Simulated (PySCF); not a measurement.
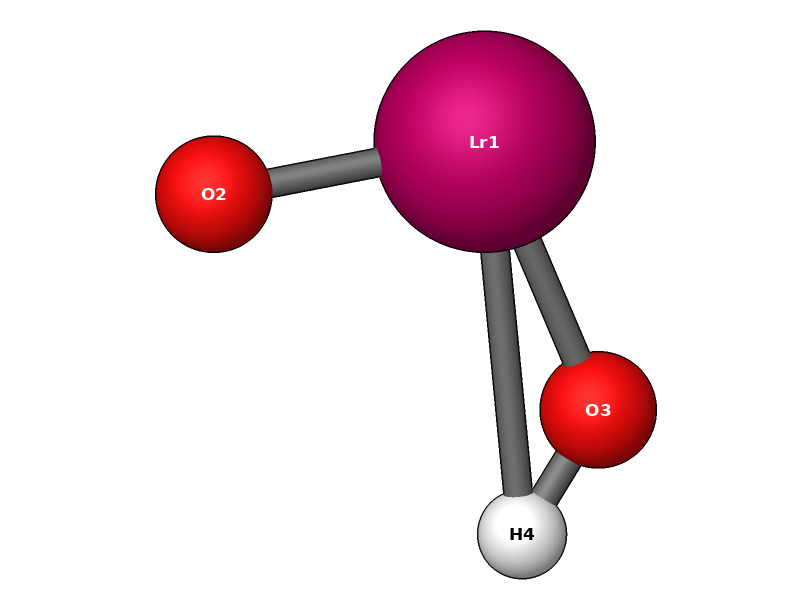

The questions are on atomic polar tensor charges. Charge 0, singlet. The computed structure is the end point of a PBE/RSC97/def2-SVP with core potentials optimisation. Level of theory: RKS-based PBE, Lr Stuttgart RSC 1997 with ECP60, O def2-SVP, H def2-SVP; scalar-relativistic core potentials; density fitting (PySCF 2.14.0).

List the atomic polar tensor charges.

```csv
atom,value (e)
Lr1,1.30
O2,−0.79
O3,−0.78
H4,0.28
```

The search tried a few shapes and spins; others may lie lower.

The PySCF run behind this (4 atoms in its input) needed 88 s on 4 threads (processor not recorded).
